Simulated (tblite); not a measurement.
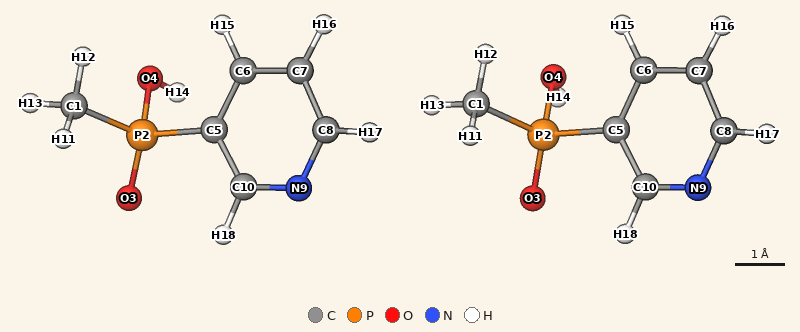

Two geometries of C₆H₈NO₂P, drawn at one scale. One is the start of a relaxation, the other its converged end. The picture is a ball-and-stick view, seen at a tilt.

All numbers below come from GFN2-xTB geometry optimisation, gas phase in tblite 0.8.0. 

Which of the two is the end point?

The right one is the relaxed one. The atom that moves furthest after the best rigid fit is H14 (0.44 Å). By element the largest moves are H 0.44 Å, O 0.09 Å, P 0.08 Å, C 0.06 Å, N 0.02 Å. Some distances before and after: P2–C5 1.756 → 1.817 Å, C1–P2 1.786 → 1.828 Å, N9–C10 1.362 → 1.320 Å, C8–N9 1.348 → 1.322 Å. Among the angles between lasting bonds that change: P2–O4–H14 112.2° → 107.5°, C1–P2–C5 110.1° → 106.0°, O3–P2–O4 108.4° → 111.7°. Groups turn about P2–O4 by about 35°. Over 74 geometry steps the energy falls by 5.64 kcal/mol.

The GFN2-xTB geometry optimisation behind this (18 atoms in its input) took 0.46 s of wall time on one thread of Arm Neoverse V2, with a peak memory of 0.18 GiB. The host was shared with other jobs.
